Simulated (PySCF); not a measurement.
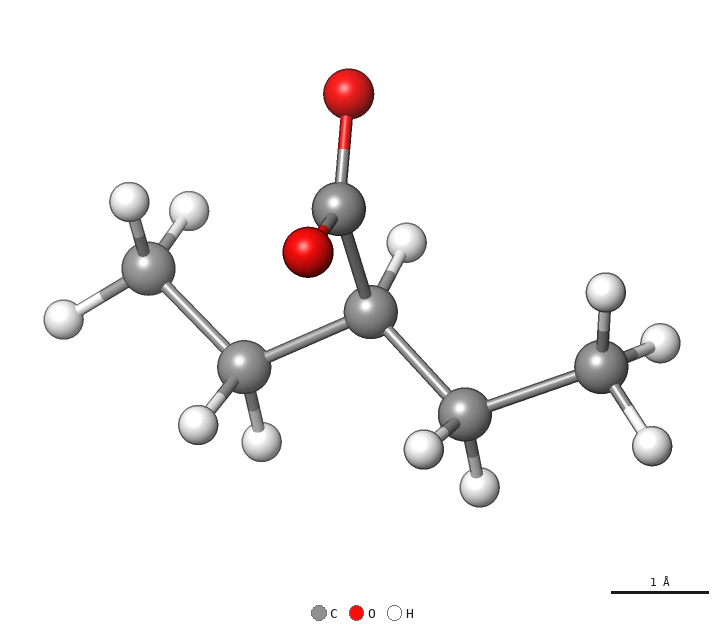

Every bond is drawn as one stick, whatever its order.

Charge −1, singlet. Geometry: a frame of a GFN2-xTB molecular-dynamics simulation, not a minimum.

Describe the molecule.

It has 19 atoms: 6 carbon, 11 hydrogen and 2 oxygen (C6H11O2(-)). Its SMILES string is `CCC(CC)C(=O)[O-]`. It has no ring. Coordination: 5 C tetrahedral; 1 C trigonal planar.

The PBE0/pcSseg-1 NMR shielding run behind this (19 atoms in its input) took 83 s of wall time on one thread (processor not recorded).
